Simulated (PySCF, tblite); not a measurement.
**C6H9BF2Si: geometry, infrared bands and NMR shifts**

What infrared bands and NMR shifts should C6H9BF2Si (`C=CC[SiH2]CC#CB(F)F`) show?

Programs: tblite 0.8.0 and PySCF 2.14.0, with density-fitted response routines of our own. Each step states its level of theory. These are calculated values for one molecule in the gas phase, unless marked as measured. Atoms are numbered from 0 throughout.

## 1. The molecule as given

19 atoms, charge 0, multiplicity 1; geometry from: force field or distance geometry start.

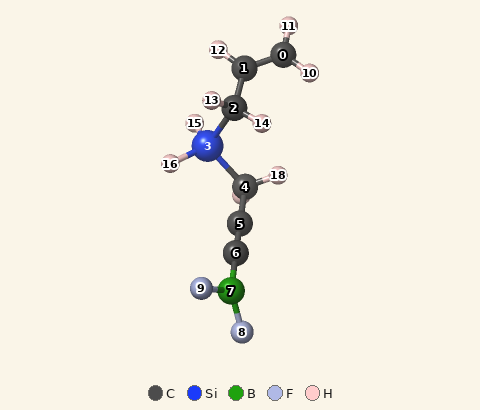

As it starts; carbon dark grey, silicon blue, boron green, fluorine light blue, hydrogen pink, atoms numbered.

## 2. Optimising the geometry with GFN2-xTB

Job settings and geometry (Å):

```
{"job": {"kind": "relax", "xc": "GFN2-xTB", "basis": "xTB"}, "charge": 0, "multiplicity": 1}
C      3.359200     0.608100    -1.152900
C      2.793100    -0.367200    -0.462600
C      1.386500    -0.745200    -0.647700
Si     0.378400    -0.543300     0.919600
C     -0.661000     0.981900     0.787500
C     -2.018300     0.588200     0.326600
C     -3.108800     0.269800    -0.061400
B     -4.500300    -0.117500    -0.557300
F     -5.649300     0.688900    -0.236200
F     -4.754700    -1.510300    -0.878800
H      2.784500     1.180300    -1.896300
H      4.389800     0.841000    -0.969300
H      3.394100    -0.924000     0.298300
H      1.371200    -1.830600    -0.895600
H      0.880500    -0.203400    -1.489600
H      1.322000    -0.328100     2.061700
H     -0.426200    -1.756300     1.161000
H     -0.700400     1.540100     1.741600
H     -0.250200     1.636900    -0.040800
```

The run is started by

```console
OMP_NUM_THREADS=1 python probes_run.py task.json out
```

This one command runs all jobs of the session in turn.

The program printed:

```text
step      E/eV     max force
  0    -811.64493    3.406
  1    -812.07711    4.847
  2    -812.24569    3.712
  3    -812.44807    1.068
  4    -812.49873    0.545
  5    -812.53045    0.329
  6    -812.53805    0.207
  7    -812.54552    0.191
  8    -812.54954    0.244
  9    -812.55329    0.180
 10    -812.55656    0.131
 11    -812.55866    0.112
 12    -812.56051    0.105
 13    -812.56184    0.074
 14    -812.56287    0.079
 15    -812.56357    0.060
 16    -812.56411    0.068
 17    -812.56454    0.045
 18    -812.56489    0.054
 19    -812.56521    0.048
 20    -812.56550    0.052
 21    -812.56584    0.055
 22    -812.56626    0.046
 23    -812.56675    0.064
 24    -812.56725    0.060
 25    -812.56770    0.061
 26    -812.56811    0.058
 27    -812.56852    0.049
 28    -812.56897    0.050
 29    -812.56942    0.059
 30    -812.56984    0.061
 31    -812.57020    0.052
 32    -812.57051    0.043
 33    -812.57078    0.041
 34    -812.57102    0.036
 35    -812.57125    0.036
 36    -812.57147    0.037
 37    -812.57168    0.032
 38    -812.57189    0.033
 39    -812.57211    0.036
 40    -812.57236    0.041
 41    -812.57267    0.057
 42    -812.57304    0.059
 43    -812.57347    0.059
 44    -812.57400    0.065
 45    -812.57464    0.057
 46    -812.57530    0.065
 47    -812.57594    0.070
 48    -812.57659    0.057
 49    -812.57737    0.079
 50    -812.57837    0.084
 51    -812.57960    0.083
 52    -812.58096    0.080
 53    -812.58239    0.084
 54    -812.58286    0.147
 55    -812.58487    0.112
 56    -812.58593    0.060
 57    -812.58740    0.061
 58    -812.58806    0.093
 59    -812.58930    0.133
 60    -812.59074    0.101
 61    -812.59261    0.057
 62    -812.59345    0.070
 63    -812.59390    0.141
 64    -812.59468    0.060
 65    -812.59527    0.056
 66    -812.59610    0.050
 67    -812.59651    0.050
 68    -812.59719    0.055
 69    -812.59801    0.063
 70    -812.59909    0.058
 71    -812.60003    0.060
 72    -812.60073    0.058
 73    -812.60131    0.076
 74    -812.60206    0.065
 75    -812.60353    0.081
 76    -812.60506    0.098
 77    -812.60663    0.121
 78    -812.60822    0.087
 79    -812.61028    0.149
 80    -812.61359    0.133
 81    -812.61592    0.201
 82    -812.61793    0.081
 83    -812.61927    0.135
 84    -812.62112    0.159
 85    -812.62322    0.104
 86    -812.62517    0.104
 87    -812.62686    0.114
 88    -812.62820    0.148
 89    -812.63057    0.139
 90    -812.63314    0.150
 91    -812.63879    0.232
 92    -812.64022    0.171
 93    -812.64195    0.103
 94    -812.64345    0.161
 95    -812.64487    0.111
 96    -812.64743    0.125
 97    -812.64925    0.122
 98    -812.65100    0.105
 99    -812.65188    0.149
100    -812.65269    0.101
101    -812.65372    0.129
102    -812.65524    0.128
103    -812.65614    0.220
104    -812.65786    0.150
105    -812.65877    0.122
106    -812.66021    0.100
107    -812.66138    0.164
108    -812.66223    0.094
109    -812.66296    0.110
110    -812.66359    0.140
111    -812.66504    0.151
112    -812.66656    0.115
113    -812.66760    0.090
114    -812.66818    0.076
115    -812.66857    0.070
116    -812.66890    0.058
117    -812.66924    0.044
118    -812.66969    0.048
119    -812.67008    0.050
120    -812.67057    0.053
121    -812.67112    0.055
122    -812.67168    0.052
123    -812.67222    0.062
124    -812.67280    0.060
125    -812.67336    0.057
126    -812.67397    0.087
127    -812.67480    0.077
128    -812.67663    0.095
129    -812.67871    0.107
130    -812.68109    0.101
131    -812.68246    0.092
132    -812.67726    0.356
133    -812.68373    0.053
134    -812.68423    0.048
135    -812.68545    0.084
136    -812.68615    0.076
137    -812.68709    0.086
138    -812.68808    0.075
139    -812.68883    0.053
140    -812.68936    0.080
141    -812.68995    0.062
142    -812.69026    0.098
143    -812.69060    0.050
144    -812.69095    0.044
145    -812.69112    0.033
146    -812.69126    0.039
147    -812.69137    0.023
148    -812.69153    0.032
149    -812.69175    0.042
150    -812.69208    0.059
151    -812.69244    0.048
152    -812.69276    0.044
153    -812.69297    0.029
154    -812.69313    0.027
155    -812.69327    0.035
156    -812.69341    0.024
157    -812.69354    0.025
158    -812.69367    0.026
159    -812.69384    0.032
160    -812.69406    0.041
161    -812.69431    0.035
162    -812.69456    0.038
163    -812.69479    0.035
164    -812.69501    0.035
165    -812.69519    0.028
166    -812.69533    0.023
167    -812.69541    0.021
168    -812.69548    0.018
169    -812.69556    0.022
170    -812.69567    0.026
171    -812.69583    0.038
172    -812.69603    0.051
173    -812.69626    0.052
174    -812.69654    0.047
175    -812.69691    0.042
176    -812.69744    0.069
177    -812.69813    0.100
178    -812.69899    0.099
179    -812.69989    0.090
180    -812.70089    0.067
181    -812.70153    0.084
182    -812.70185    0.049
183    -812.70223    0.036
184    -812.70252    0.051
185    -812.70284    0.052
186    -812.70320    0.051
187    -812.70362    0.048
188    -812.70400    0.037
189    -812.70422    0.037
190    -812.70444    0.039
191    -812.70471    0.034
192    -812.70501    0.035
193    -812.70528    0.055
194    -812.70556    0.038
195    -812.70582    0.038
196    -812.70605    0.036
197    -812.70622    0.021
198    -812.70631    0.022
199    -812.70636    0.012
200    -812.70638    0.013
201    -812.70640    0.008
```

Step by step: (not every step is listed)

| step | energy from step 0 (eV) | largest force (eV/Å) |
| --- | --- | --- |
| 0 | 0.0000 | 3.4061 |
| 1 | -0.4322 | 4.8472 |
| 2 | -0.6008 | 3.7120 |
| 3 | -0.8031 | 1.0683 |
| 4 | -0.8538 | 0.5452 |
| 5 | -0.8855 | 0.3294 |
| 6 | -0.8931 | 0.2066 |
| 7 | -0.9006 | 0.1905 |
| 8 | -0.9046 | 0.2444 |
| 26 | -0.9232 | 0.0580 |
| 44 | -0.9291 | 0.0647 |
| 62 | -0.9485 | 0.0699 |
| 80 | -0.9687 | 0.1329 |
| 98 | -1.0061 | 0.1055 |
| 116 | -1.0240 | 0.0578 |
| 134 | -1.0393 | 0.0478 |
| 152 | -1.0478 | 0.0438 |
| 170 | -1.0507 | 0.0263 |
| 188 | -1.0591 | 0.0374 |
| 196 | -1.0611 | 0.0360 |
| 197 | -1.0613 | 0.0206 |
| 198 | -1.0614 | 0.0220 |
| 199 | -1.0614 | 0.0122 |
| 200 | -1.0614 | 0.0130 |
| 201 | -1.0615 | 0.0079 |

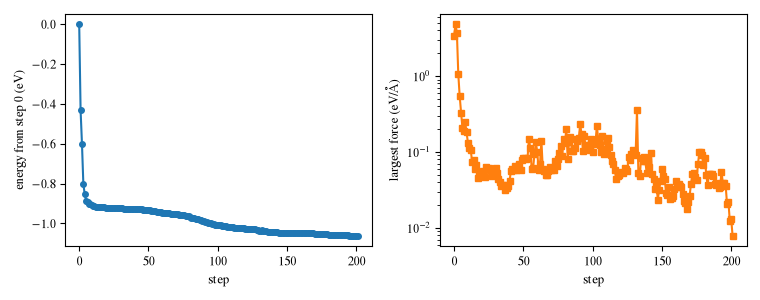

Energy and largest force along the relaxation.

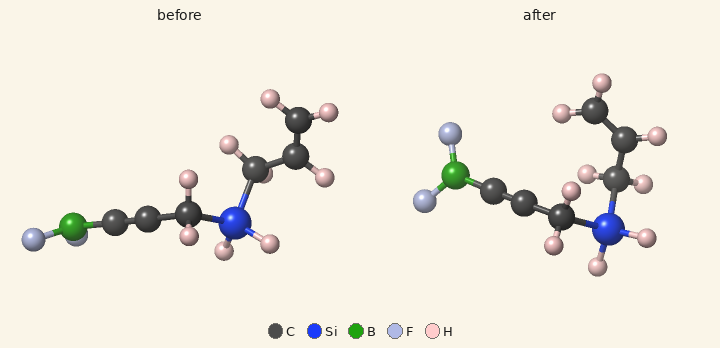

Before and after, at one scale.

Close pairs (by a distance rule), those that changed most:

| bond | before (Å) | after (Å) | change (Å) |
| --- | --- | --- | --- |
| B7–F9 | 1.452 | 1.324 | -0.128 |
| B7–F8 | 1.440 | 1.323 | -0.117 |
| Si3–C4 | 1.850 | 1.925 | +0.074 |
| C4–C5 | 1.487 | 1.428 | -0.059 |
| C4–H18 | 1.133 | 1.091 | -0.042 |
| C1–H12 | 1.118 | 1.083 | -0.035 |
| C2–Si3 | 1.874 | 1.909 | +0.035 |
| C2–H14 | 1.122 | 1.091 | -0.031 |

The final coordinates are the input of the step that follows.

## 3. Infrared spectrum with GFN2-xTB

Job settings and geometry (Å):

```
{"job": {"kind": "ir", "xc": "GFN2-xTB", "basis": "xTB"}, "charge": 0, "multiplicity": 1}
C      1.511436     0.607668    -1.728648
C      2.022112    -0.226133    -0.840184
C      1.242025    -1.287927    -0.141298
Si     0.721648    -0.726821     1.607855
C     -0.278327     0.905949     1.411423
C     -1.347303     0.722860     0.482510
C     -2.229881     0.525355    -0.321153
B     -3.308252     0.300470    -1.340119
F     -4.532415    -0.092161    -1.028210
F     -3.109432     0.468782    -2.638397
H      0.475181     0.555108    -2.021771
H      2.105077     1.371628    -2.201371
H      3.063862    -0.148229    -0.555494
H      1.836949    -2.198776    -0.072370
H      0.342388    -1.519251    -0.713799
H      1.884207    -0.413893     2.448614
H     -0.116113    -1.747232     2.244698
H     -0.677043     1.222068     2.375399
H      0.384078     1.689784     1.040018
```

The program printed:

```text
mode    cm-1     km/mol
  1      19.7      0.05
  2      23.5      0.21
  3      52.0      0.33
  4      69.8      0.09
  5      81.4      0.08
  6     103.0      0.13
  7     144.1      0.59
  8     189.6      0.95
  9     239.0      2.61
 10     287.8      1.43
 11     361.5     18.16
 12     408.6     10.43
 13     416.1      4.53
 14     446.1      7.68
 15     477.1     29.97
 16     529.6    112.64
 17     558.8      2.44
 18     596.3     18.81
 19     633.4     72.13
 20     673.3     79.71
 21     696.3     34.90
 22     748.7     42.53
 23     764.7     99.59
 24     791.0    216.26
 25     807.5    230.35
 26     890.2      7.64
 27     956.9     12.54
 28    1023.7     11.22
 29    1048.0     65.07
 30    1055.7    229.42
 31    1097.4      2.28
 32    1165.2    208.20
 33    1184.1     38.13
 34    1209.6     11.91
 35    1234.6    411.98
 36    1296.7      9.18
 37    1346.5    355.81
 38    1411.8      5.16
 39    1419.3      8.70
 40    1458.2      2.81
 41    1707.2     24.22
 42    2226.2    374.22
 43    2249.2    262.56
 44    2302.4    522.37
 45    2968.9     21.12
 46    2980.3     28.38
 47    2983.4     19.03
 48    2987.8     24.81
 49    3048.5     47.27
 50    3097.7     15.28
 51    3124.8     50.74
```

Which atoms move in the most intense modes:

| cm⁻¹ | km/mol | atoms |
| --- | --- | --- |
| 791 | 216.3 | Si3 19 %, H16 17 %, C2 14 %, H15 11 % |
| 808 | 230.3 | H13 24 %, C2 22 %, Si3 14 %, H14 13 % |
| 1056 | 229.4 | C4 22 %, C6 16 %, B7 14 % |
| 1235 | 412.0 | B7 72 %, F9 14 %, F8 13 % |
| 1346 | 355.8 | B7 55 %, C5 13 %, C6 12 % |
| 2226 | 374.2 | H15 94 % |
| 2249 | 262.6 | H16 94 % |
| 2302 | 522.4 | C5 51 %, C6 47 % |

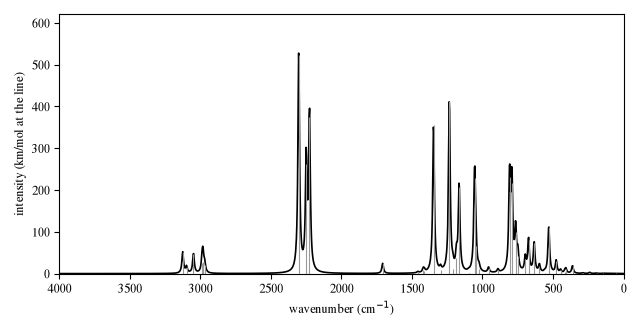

The infrared spectrum from these modes, unscaled. Lines are broadened to a width of 14 cm⁻¹ (Lorentzian).

## 4. NMR shieldings: PBE0/pcSseg-1

The job, as its differences from that of step 3:

```diff
@@ -1,2 +1,2 @@
-{"job": {"kind": "ir", "xc": "GFN2-xTB", "basis": "xTB"}, "charge": 0, "multiplicity": 1}
+{"job": {"kind": "nmr", "xc": "PBE0", "basis": "pcSseg-1"}, "charge": 0, "multiplicity": 1}
 C      1.511436     0.607668    -1.728648
```

Method: GIAO PBE0/pcSseg-1 NMR shielding, non-relativistic, gas phase.

The program printed:

```text
coarse grid: 16984 points
cycle   1  E = -747.2803820599  dE =  1.141e+00  |g| = 7.405e-01  |ddm| = 4.474e+00
cycle   2  E = -747.2328638428  dE =  4.752e-02  |g| = 9.472e-01  |ddm| = 1.115e+00
cycle   3  E = -747.3869367441  dE = -1.541e-01  |g| = 9.808e-02  |ddm| = 5.998e-01
cycle   4  E = -747.3883278911  dE = -1.391e-03  |g| = 5.914e-02  |ddm| = 1.213e-01
cycle   5  E = -747.3891030761  dE = -7.752e-04  |g| = 2.436e-02  |ddm| = 5.620e-02
cycle   6  E = -747.3892363245  dE = -1.332e-04  |g| = 2.951e-03  |ddm| = 1.834e-02
cycle   7  E = -747.3892384906  dE = -2.166e-06  |g| = 7.838e-04  |ddm| = 4.492e-03
final grid: 161944 points
cycle   8  E = -747.4566565262  dE = -6.843e-05  |g| = 7.620e-03  |ddm| = 4.198e-02
cycle   9  E = -747.4566508818  dE =  5.644e-06  |g| = 8.928e-03  |ddm| = 1.456e-02
cycle  10  E = -747.4566702442  dE = -1.936e-05  |g| = 1.862e-03  |ddm| = 8.374e-03
cycle  11  E = -747.4566710675  dE = -8.233e-07  |g| = 4.961e-04  |ddm| = 1.660e-03
cycle  12  E = -747.4566711223  dE = -5.475e-08  |g| = 1.648e-04  |ddm| = 4.591e-04
cycle  13  E = -747.4566711284  dE = -6.178e-09  |g| = 5.652e-05  |ddm| = 1.670e-04
cycle  14  E = -747.4566711292  dE = -8.063e-10  |g| = 1.022e-05  |ddm| = 5.674e-05
converged SCF energy = -747.4566711292

GIAO shielding tensors (ppm)
atom      isotropic    diamagn.    paramagn.     s11        s22        s33       span
  0 C       63.266     257.019    -193.753    -50.772     81.902    158.667    209.439
  1 C       46.775     259.271    -212.495    -72.161     51.554    160.933    233.094
  2 C      167.299     254.503     -87.205    152.227    158.701    190.968     38.742
  3 Si     390.847     880.926    -490.079    350.799    396.102    425.640     74.841
  4 C      184.778     256.023     -71.245    170.333    176.896    207.105     36.771
  5 C       70.200     270.648    -200.448    -38.836     -6.567    256.004    294.840
  6 C      105.360     262.374    -157.014     19.146     35.779    261.155    242.008
  7 B       84.485     197.159    -112.675     72.456     86.583     94.416     21.960
  8 F      246.709     465.130    -218.421     70.270    304.061    365.795    295.525
  9 F      245.936     470.244    -224.308     68.793    304.909    364.105    295.312
 10 H       25.821      34.778      -8.958     22.323     25.741     29.397      7.074
 11 H       26.314      30.079      -3.764     23.543     25.509     29.892      6.349
 12 H       25.688      31.248      -5.560     23.368     25.919     27.776      4.408
 13 H       29.920      30.539      -0.619     25.514     27.618     36.629     11.115
 14 H       29.406      34.690      -5.284     26.799     27.905     33.515      6.716
 15 H       27.567      29.575      -2.008     24.046     25.357     33.298      9.252
 16 H       27.399      29.657      -2.258     23.896     25.336     32.966      9.070
 17 H       29.909      27.734       2.175     24.186     27.933     37.607     13.421
 18 H       29.573      31.917      -2.343     26.430     26.861     35.428      8.998
```

Wall time 84 s (1 thread of Arm Neoverse N1, shared host); peak memory 1 GiB.

The references, computed at this level on geometries of the same kind, shield at (ppm): ¹H TMS 31.72, ¹³C TMS 186.9, ²⁹Si TMS 349.2, ¹⁹F CFCl3 170.9, ¹¹B BF3·OEt2 100.1. Their shielding less the atom's gives the shift. The references are single molecules in the gas phase, so shifts against H2O, NH3, PH3, H3PO4 or CFCl3 are not on the usual liquid scales and can be off by tens of ppm. Atoms listed in one row are averaged.

| atoms | environment | σ (ppm) | δ (ppm) | δ scaled to CDCl3 |
| --- | --- | --- | --- | --- |
| C1 | alkene CH | 46.8 | 140.1 | 134.9 |
| C0 | terminal =CH2 carbon | 63.3 | 123.7 | 118.8 |
| C5 | alkyne carbon | 70.2 | 116.7 | 112.0 |
| C6 | alkyne carbon | 105.4 | 81.6 | 77.7 |
| C2 | allylic sp3 CH2 bonded to Si | 167.3 | 19.6 | 17.2 |
| C4 | propargylic sp3 CH2 bonded to Si | 184.8 | 2.1 | 0.2 |
| H12 | hydrogen on an alkene CH | 25.69 | 6.03 | 5.79 |
| H10 | hydrogen on a terminal =CH2 carbon | 25.82 | 5.90 | 5.66 |
| H11 | hydrogen on a terminal =CH2 carbon | 26.31 | 5.40 | 5.20 |
| H15, H16 | hydrogen on a silicon bonded to 2 C | 27.48 | 4.23 | – |
| H13, H14 | hydrogen on an allylic sp3 CH2 bonded to Si | 29.66 | 2.05 | 2.04 |
| H17, H18 | hydrogen on a propargylic sp3 CH2 bonded to Si | 29.74 | 1.98 | 1.97 |
| Si3 | silicon bonded to 2 C, 2 H | 390.8 | -41.7 | – |
| B7 | boron bonded to C, 2 F | 84.5 | 15.6 | – |
| F8, F9 | fluorine bonded to B | 246.3 | -75.4 | – |

The scaled column applies a straight-line fit of computed shieldings to shifts measured in CDCl3, and one for carbons that bear F (root-mean-square error 0.16 ppm for H, 1.9 ppm for C).

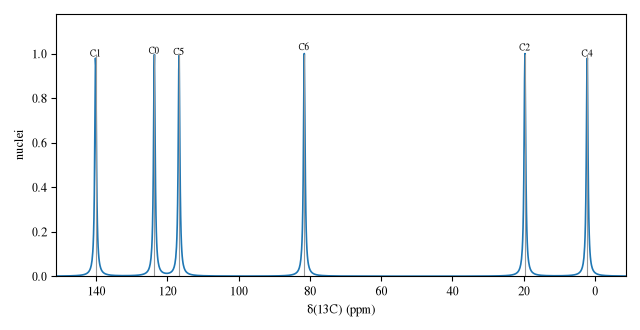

¹³C lines at the computed shifts, without couplings. Lines are broadened to a width of 0.55 ppm (Lorentzian).

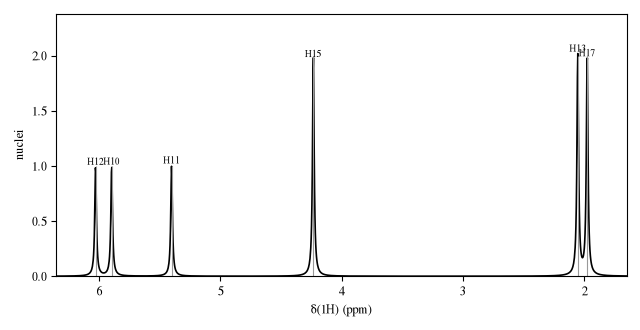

¹H lines at the computed shifts, without couplings. Lines are broadened to a width of 0.02 ppm (Lorentzian).

The run also stored atomic charges by several schemes (e):

| atoms | Mulliken | IAO | Hirshfeld | ESP fit |
| --- | --- | --- | --- | --- |
| C0 | -0.16 | -0.33 | -0.11 | -0.55 |
| C1 | -0.26 | -0.13 | -0.04 | 0.02 |
| C2 | -0.48 | -0.54 | -0.15 | -0.44 |
| Si3 | 0.68 | 0.79 | 0.37 | 0.52 |
| C4 | -0.45 | -0.55 | -0.14 | -0.54 |
| C5 | -0.01 | 0.05 | 0.01 | 0.28 |
| C6 | -0.32 | -0.27 | -0.16 | -0.62 |
| B7 | 0.64 | 0.71 | 0.31 | 0.94 |
| F8, F9 | -0.29 | -0.31 | -0.14 | -0.33 |

Hirshfeld charges:

C0 -0.11; C1 -0.04; C2 -0.15; Si3 0.37; C4 -0.14; C5 0.01; C6 -0.16; B7 0.31; F8 -0.14; F9 -0.14; H10 0.04; H11 0.05; H12 0.04; H13 0.05; H14 0.04; H15 -0.08; H16 -0.07; H17 0.06; H18 0.06

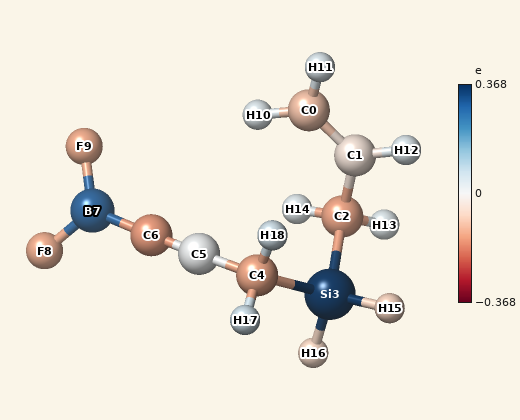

Hirshfeld charges, as colours on the atoms.

Mayer bond orders: C0–C1 1.97, C1–C2 1.03, C2–Si3 0.91, Si3–C4 0.84, C4–C5 1.13, C5–C6 2.52, C6–B7 1.09, B7–F8 1.14, B7–F9 1.12.

## 5. Results

| quantity | value |
| --- | --- |
| strongest single infrared mode (GFN2-xTB) | 2302 cm⁻¹, 522 km/mol |
| zero-point energy (GFN2-xTB) | 82.3 kcal/mol |
| ¹³C shifts against TMS (PBE0/pcSseg-1) | 140.1, 123.7, 116.7, 81.6, 19.6, 2.1 ppm |
| ¹H shifts against TMS (PBE0/pcSseg-1, means over atoms taken as alike) | 6.03, 5.90, 5.40, 4.23, 2.05, 1.98 ppm |
| ²⁹Si shifts against TMS (PBE0/pcSseg-1) | -41.7 ppm |
| ¹¹B shifts against BF3·OEt2 (PBE0/pcSseg-1) | 15.6 ppm |
| ¹⁹F shifts against CFCl3 (PBE0/pcSseg-1, means over atoms taken as alike) | -75.4 ppm |

**Reading.** Over 201 steps the energy fell by 1.061 eV; of the close pairs, B7–F9 changed most, 1.452 to 1.324 Å. All 51 modes are real, so the xTB geometry is a minimum. The strongest single mode, at 2302 cm⁻¹, moves mainly C5 and C6. Unscaled tight-binding wavenumbers are off by several per cent, some by more. Its intensities can rank the bands wrongly. C1 (alkene CH) lies farthest downfield among carbon, at 140.1 ppm; an sp2 carbon of a C=C bond. H12 (hydrogen on an alkene CH) lies farthest downfield among hydrogen, at 6.03 ppm; a vinylic proton, deshielded by the sp2 carbon and the C=C anisotropy.
